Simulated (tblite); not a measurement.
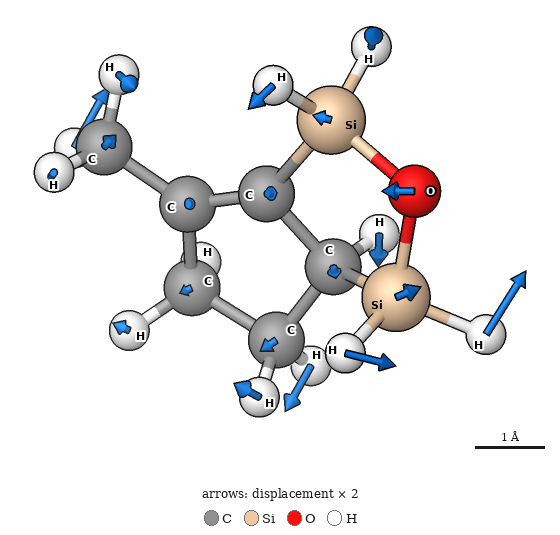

A relaxation of C₆H₁₂OSi₂. The starting structure is drawn; blue arrows show the displacements, magnified 2 times. The two geometries are superimposed by the best rigid fit.

A ball-and-stick model, seen at a tilt.

Computed with tblite, GFN2-xTB geometry optimisation, gas phase. 

Which element moves most?

Answer. Hydrogen: up to 0.56 Å, against 0.26 Å for oxygen.

Describe the change and its energy.

Answer. An H atom moves most after the best rigid fit: 0.56 Å. Largest moves by element: H 0.56 Å, O 0.26 Å, Si 0.22 Å, C 0.16 Å. Near-neighbour distances that change, for instance: O–Si 1.726 → 1.636 Å, O–Si 1.737 → 1.650 Å, C–Si 1.847 → 1.909 Å, C–C 1.485 → 1.535 Å. Among the angles between lasting bonds that change: Si–O–Si 105.7° → 120.8°, C–Si–H 105.2° → 115.6°, Si–C–C 103.9° → 112.7°. Among other motions, torsion angles change about C–C by about 25°. Over 98 geometry steps the energy falls by 0.848 eV. Cost: 3.4 s on 1 thread of Intel(R) Xeon(R) Processor @ 2.50GHz, on a shared host.
